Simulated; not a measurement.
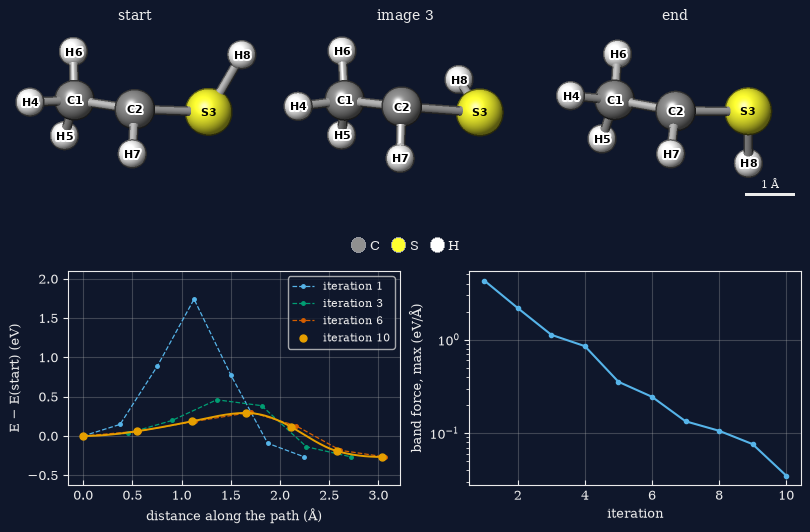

NEB run on C$_{2}$H$_{5}$S (charge −1). Images are numbered from 0 (start) to 6 (end). The plot follows the band through its iterations. A ball-and-stick model, seen from a free direction.

Level of theory: RKS B3LYP-D4/def2-SVP.

Input
```yaml
crystal:
  periodic: [false, false, false]
  atoms:
    - { symbol: C, position_ang: [-0.526365, 0.750076, -0.286705] }
    - { symbol: C, position_ang: [-0.13651, -0.695795, -0.067731] }
    - { symbol: S, position_ang: [1.531746, -0.904887, 0.522525] }
    - { symbol: H, position_ang: [-1.551063, 0.812061, -0.716658] }
    - { symbol: H, position_ang: [0.110492, 1.400523, -0.966831] }
    - { symbol: H, position_ang: [-0.566536, 1.321279, 0.667187] }
    - { symbol: H, position_ang: [-0.258261, -1.307039, -0.983101] }
    - { symbol: H, position_ang: [1.396497, -1.376229, 1.831325] }
total_charge: -1
basis:
  gaussian: { orbitals: def2-SVP }
hamiltonian:
  xc: b3lyp
  dispersion: d4
neb:
  order_check: false
  images: 5
  f_tol: 0.05
  max_iterations: 60
  initial_path: idpp
  final_atoms:
    - { symbol: C, position_ang: [-0.52195147, 0.70716865, -0.24266264] }
    - { symbol: C, position_ang: [-0.3770409, -0.77805671, -0.02149475] }
    - { symbol: S, position_ang: [0.73833029, -1.24787967, 1.22803729] }
    - { symbol: H, position_ang: [-1.31803176, 0.93934647, -0.98509845] }
    - { symbol: H, position_ang: [0.39906746, 1.25310181, -0.61580815] }
    - { symbol: H, position_ang: [-0.79601414, 1.23435597, 0.69467801] }
    - { symbol: H, position_ang: [-0.20862344, -1.31921469, -0.97485019] }
    - { symbol: H, position_ang: [2.08426395, -0.78883283, 0.91720988] }
```

Launched with:
```bash
dft run input.yaml --threads 1 --pin off --max-ram 2048MiB --backend cpu --events-out ev --progress --plain --runs-dir out
```

**Judge this run.**

The result is final at these settings. The band converged in 10 iterations. The largest component of the band force went from 4.3 to 0.035 eV/Å. The climbing image converged on the top of the path. Its vibrational analysis gives one imaginary mode (407i cm⁻¹), as a transition state must have. The first iteration put the highest image at 1.742 eV. The highest point, image 3, lies 0.294 eV above the start and 0.560 eV above the end; the end is at −0.266 eV relative to the start.

Limits of the set-up: the basis has no diffuse functions, which an anion needs.

Wall time of the runs: B3LYP-D4/def2-SVP vibrational analysis, 68 s; B3LYP-D4/def2-SVP path search (8 atoms), 1.9 min. They ran on one thread of Arm Neoverse V1. Each time covers all that its run computed. The hosts were shared, and the program was a development build.
